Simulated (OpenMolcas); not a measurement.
Multiconfigurational calculation for Ce³⁺ complex

System: Ce³⁺ with 6 ligands (O; octahedron, 2.501 Å), embedded in CaO by model potentials and point charges, whose field is part of the energies.
Method: state-averaged CASSCF, active space 1 electron in the shell 4f, basis ANO-RCC-VDZP on the metal and ANO-RCC-VDZP on the ligands, DKH2 scalar Hamiltonian, spin-orbit coupling by RASSI with atomic mean-field integrals (OpenMolcas).

### The input
```
&GATEWAY
Basis set
Ce.ANO-RCC-VDZP.
Ce1 0.0 0.0 0.0 Angstrom
End of basis
Basis set
O.ANO-RCC-VDZP.
L1 2.501000 0.000000 0.000000 Angstrom
L2 0.000000 2.501000 0.000000 Angstrom
L3 0.000000 0.000000 2.501000 Angstrom
End of basis
Basis set
Ca.EMB-AIMP.Pascual.13s7p.1s1p.ECP.CaO.
PseudoCharge
* 3 symmetry-unique lattice sites within 7.6 angstrom
End of basis
Basis set
Ca.EMB-AIMP.Pascual.0s.0s.ECP.CaO.
PseudoCharge
* 24 symmetry-unique lattice sites within 7.6 angstrom
End of basis
Basis set
O.EMB-AIMP.Pascual.0s.0s.ECP.CaO.
PseudoCharge
* 31 symmetry-unique lattice sites within 7.6 angstrom
End of basis
Symmetry
XYZ
AngMom=0.0 0.0 0.0
AMFI
RICD
XField
1037 Angstrom 0
* Evjen-weighted lattice charges
&SEWARD
&RASSCF
FileOrb=start.orb
Symmetry=2
Spin=2
nActEl=1 0 0
Inactive=30 27
Ras2=0 7
CIRoot=7 7 1
SDav=7
CIMx=300
Iter=150 100
PrWF=0.3
OrbListing=Nothing
MaxOrb=0
LevShft=1.0
>>> COPY $Project.JobIph JOB001
&RASSI
NrOfJobIphs=1 7
1 2 3 4 5 6 7
IphNames
JOB001
EJob
SpinOrbit
DIPRint=1.0
SOCoupling=1000.0
Subsets=2
Property=9
'ANGMOM' 1 'ANGMOM' 2 'ANGMOM' 3 'MLTPL  1' 1 'MLTPL  1' 2 'MLTPL  1' 3
'AMFI' 1 'AMFI' 2 'AMFI' 3
SOProperty=3
'ANGMOM' 1 'ANGMOM' 2 'ANGMOM' 3
```

The file start.orb holds starting orbitals from an earlier step. A driver script formed the levels outside the program, from RASSI's spin-orbit matrix and the active-space energies, averaged over the components of each term or state.

Launched with:
```bash
OMP_NUM_THREADS=1 MOLCAS_MEM=2457 MOLCAS_PROJECT=a pymolcas a.inp > a.log  # once for each step of the input, in one work folder
```

### Output (extracts)
```
--- SEWARD ---
Basis set label: CE.ANO-RCC...7S6P4D2F1G.

      Electronic valence basis set:
      ------------------
      Associated Effective Charge  58.000000 au
      Associated Actual Charge     58.000000 au
      Nuclear Model: Point charge

      Shell  nPrim  nBasis  Cartesian Spherical Contaminant
         s      25       7        X
         p      22       6        X
         d      15       4                 X
         f      11       2                 X
         g       4       1                 X
                  Relativistic Douglas-Kroll-Hess integrals:
                    - DKH order of Hamiltonian: 2
                    - DKH order of Properties : 0
                  Atomic mean-field integrals
--- RASSCF ---
Wave function specifications:
      -----------------------------

      Number of closed shell electrons         114
      Number of electrons in active shells       1
      Max number of holes in RAS1 space          0
      Max nr of electrons in RAS3 space          0
      Number of inactive orbitals               57
      Number of active orbitals                  7
      Number of secondary orbitals             112
      Spin quantum number                      0.5
      State symmetry                             2
Orbital specifications:
      -----------------------

      Symmetry species                           1   2
                                                ag  au
      Frozen orbitals                            0   0
      Inactive orbitals                         30  27
      Active orbitals                            0   7
      RAS1 orbitals                              0   0
      RAS2 orbitals                              0   7
      RAS3 orbitals                              0   0
      Secondary orbitals                        60  52
      Deleted orbitals                           0   0
      Number of basis functions                 90  86
      Number of CSFs                             7
      Number of root(s) required                 7
      Iter CI   SX   CI       RASSCF       Energy    max ROT     max BLB   max BLB  Level Ln srch  Step   QN
          iter iter root      energy       change     param      element    value   shift minimum  type update
 Nr of preliminary CI iterations:   1
      Total energies have been shifted. Add                -9000.00 au
        1   1    9    0  -308.62835003    0.00E+00  -6.96E-02   24  66 2 -4.75E-01*  0.86   0.00    SX    NO
        2   1    9    0  -310.23806772   -1.61E+00*  7.53E-02   30  33 1  2.30E-01*  0.62   0.00    SX    NO
        3   1    9    0  -310.58667594   -3.49E-01*  4.22E-02   30  33 1  1.13E-01*  0.57   0.00    SX    NO
        4   1    9    0  -310.65228943   -6.56E-02*  2.23E-02   30  33 1  6.15E-02*  0.61   0.00    SX    NO
        5   1    9    0  -310.66868661   -1.64E-02*  2.07E-02   30  33 1  3.33E-02*  0.62   2.05    LS   YES
        6   1    8    0  -310.67449406   -5.81E-03* -4.18E-03   12  44 2 -8.14E-03*  0.64   1.13    QN   YES
        7   1    8    0  -310.67515440   -6.60E-04*  2.11E-03   15  49 2 -3.89E-03*  0.64   1.51    LS   YES
        8   1    8    0  -310.67523944   -8.50E-05* -1.60E-03   17  52 1 -2.52E-03*  0.63   1.01    QN   YES
        9   1    7    0  -310.67531205   -7.26E-05* -5.35E-04   16  28 2  8.26E-04*  0.64   1.31    QN   YES
       10   1    6    0  -310.67532397   -1.19E-05* -2.39E-04   19  31 1  3.52E-04*  0.64   1.26    QN   YES
       11   1    6    0  -310.67532621   -2.24E-06* -1.23E-04   25  32 1  2.34E-04*  0.64   1.52    LS   YES
       12   1    6    0  -310.67532648   -2.72E-07* -1.12E-04   15  84 2 -1.97E-04*  0.64   0.95    QN   YES
       13   1    6    0  -310.67532689   -4.08E-07* -8.89E-05   25  32 1  1.04E-04*  0.64   1.79    LS   YES
       14   1    6    0  -310.67532699   -1.00E-07* -4.43E-05   15  51 1 -4.90E-05   0.64   1.00    QN   YES
       15   1    5    0  -310.67532702   -3.28E-08* -6.64E-05   20  34 1  2.80E-05   0.64   2.50    LS   YES
       16   1    5    0  -310.67532701    1.50E-08*  3.33E-05   13  49 1  6.20E-05   0.64   0.28    LS   YES
       17   1    5    0  -310.67532704   -3.68E-08*  1.18E-05   12  48 1  3.46E-05   0.64   0.98    QN   YES
       18   1    5    0  -310.67532702    2.25E-08*  7.80E-06   12  31 2 -8.22E-06   0.64   0.05    LS   YES
       19   1    5    0  -310.67532702    3.58E-09  -9.41E-06   14  50 1  2.48E-05   0.64  -0.38    QN   YES
      Convergence after 19 iterations
       20   1    5    0  -310.67532702   -4.44E-09  -9.41E-06   27  31 2 -5.94E-06   0.64  -0.38    QN   YES
      Natural orbitals and occupation numbers for root  1
      sym 2:  -0.000000   1.000000   0.000000   0.000000   0.000000   0.000000   0.000000
      Natural orbitals and occupation numbers for root  2
      sym 2:   0.000000   0.000000  -0.000000  -0.000000  -0.000000   1.000000   0.000000
      Natural orbitals and occupation numbers for root  3
      sym 2:   0.000000   0.000000  -0.000000   0.000000   1.000000   0.000000  -0.000000
::    RASSCF root number  1 Total energy:  -9310.68194478
::    RASSCF root number  2 Total energy:  -9310.67772119
::    RASSCF root number  3 Total energy:  -9310.67772119
::    RASSCF root number  4 Total energy:  -9310.67772119
::    RASSCF root number  5 Total energy:  -9310.67072694
::    RASSCF root number  6 Total energy:  -9310.67072694
::    RASSCF root number  7 Total energy:  -9310.67072694
--- RASSI ---
SPIN-FREE ENERGIES:
  (Shifted by EMIN (a.u.) =      -9310.6819447810)

 SF State       Relative EMIN(au)   Rel lowest level(eV)    D:o, cm**(-1)

     1             0.0000000000        0.0000000000              0.0000
     2             0.0042235948        0.1149298701            926.9719
     3             0.0042235948        0.1149298701            926.9719
     4             0.0042235948        0.1149298701            926.9719
     5             0.0112178431        0.3052530615           2462.0320
     6             0.0112178431        0.3052530615           2462.0320
     7             0.0112178431        0.3052530615           2462.0320
     Dipole printing threshold changed to   1.00000000E+00
Eigenvalues of complex Hamiltonian:
   -----------------------------------
  (Shifted by EMIN (a.u.) =      -9310.6819447810)

 SO State       Relative EMIN(au)   Rel lowest level(eV)    D:o, cm**(-1)

     1            -0.0040432095        0.0000000000              0.0000
     2            -0.0040432095        0.0000000000              0.0000
     3             0.0015034184        0.1509314320           1217.3441
     4             0.0015034184        0.1509314320           1217.3441
     5             0.0015034184        0.1509314326           1217.3441
     6             0.0015034184        0.1509314326           1217.3441
     7             0.0067521763        0.2937574106           2369.3133
     8             0.0067521763        0.2937574106           2369.3133
     9             0.0124867480        0.4498030575           3627.9063
    10             0.0124867480        0.4498030583           3627.9063
    11             0.0124867480        0.4498030575           3627.9063
    12             0.0124867480        0.4498030583           3627.9063
    13             0.0156350142        0.5354717434           4318.8709
    14             0.0156350142        0.5354717434           4318.8709
Weights of the five most important spin-orbit-free states for each spin-orbit state.

 SO State  Total energy (au)           Spin-free states, spin, and weights
 -------------------------------------------------------------------------------------------------------
    1        -0.004043       1 0.5  0.6255    2 0.5  0.1248    4 0.5  0.1248    3 0.5  0.1248    6 0.5  0.0000
    2        -0.004043       1 0.5  0.6255    2 0.5  0.1248    4 0.5  0.1248    3 0.5  0.1248    6 0.5  0.0000
    3         0.001503       3 0.5  0.3513    4 0.5  0.2761    5 0.5  0.2064    6 0.5  0.0752    2 0.5  0.0560
    4         0.001503       3 0.5  0.3513    4 0.5  0.2761    5 0.5  0.2064    6 0.5  0.0752    2 0.5  0.0560
    5         0.001503       2 0.5  0.3996    4 0.5  0.1795    7 0.5  0.1761    6 0.5  0.1359    3 0.5  0.1043
    6         0.001503       2 0.5  0.3996    4 0.5  0.1795    7 0.5  0.1761    6 0.5  0.1359    3 0.5  0.1043
    7         0.006752       1 0.5  0.3745    3 0.5  0.2085    4 0.5  0.2085    2 0.5  0.2085    6 0.5  0.0000
    8         0.006752       1 0.5  0.3745    3 0.5  0.2085    4 0.5  0.2085    2 0.5  0.2085    6 0.5  0.0000
    9         0.012487       7 0.5  0.3830    6 0.5  0.2898    2 0.5  0.1843    4 0.5  0.0845    3 0.5  0.0478
   10         0.012487       5 0.5  0.4450    6 0.5  0.1658    3 0.5  0.1633    4 0.5  0.1265    7 0.5  0.0726
   11         0.012487       7 0.5  0.3830    6 0.5  0.2897    2 0.5  0.1843    4 0.5  0.0846    3 0.5  0.0477
   12         0.012487       5 0.5  0.4449    6 0.5  0.1659    3 0.5  0.1634    4 0.5  0.1265    7 0.5  0.0725
```

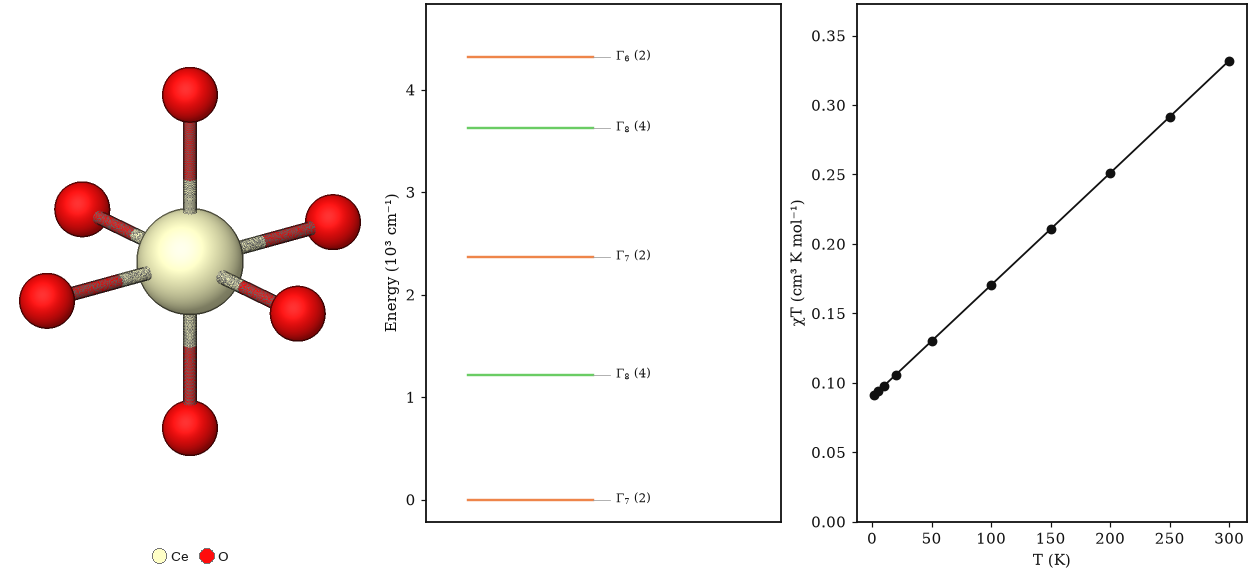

Fig. 1: Ce³⁺ (4f) as a dopant in CaO, a cluster with its 6 nearest O²⁻ at 2.501 Å (octahedron) embedded in model potentials and point charges; the geometry was set, not optimised, and its levels and susceptibility. Labels give the representation in O, Td, D4 or D3 as the site allows (double group for half-integer spin) where it could be assigned and, in brackets, the degeneracy; spin-free states, where drawn, share the zero of the spin-orbit levels. Powder susceptibility by Van Vleck's formula. The ground level is Γ₇, a Kramers doublet, 100 % from states of spin multiplicity 2, effective J = 2.57, with |mJ| = 3/2 the largest share (81 %). Its principal g values are 0.98, 0.98 and 0.98, isotropic. The next level lies at 1,220 cm⁻¹ (Γ₈). The lowest J multiplet spreads over 1,220 cm⁻¹. χT is 0.0914 cm³ K mol⁻¹ at 2 K and 0.332 at 300 K, an effective moment of 1.63 μB. The active orbitals hold 98 to 100 % metal character (Löwdin), and the Mulliken charge of the metal is +2.14.

### Summary

```
                                 quantity                                                                 value
                                  outcome                                                             converged
      energy of the lowest spin-free term                                                   −9310.68194 hartree
    energy of the lowest spin-orbit level                                                   −9310.68599 hartree
largest spread among components of a term                                                              0.0 cm⁻¹
                                 hardware  1 thread of Arm Neoverse V1, 24 GiB of memory available, shared host
                                wall time                                                                  23 s
                              peak memory                                                               0.6 GiB
```

### Remarks

Caveats: the geometry is set by hand, with no relaxation.
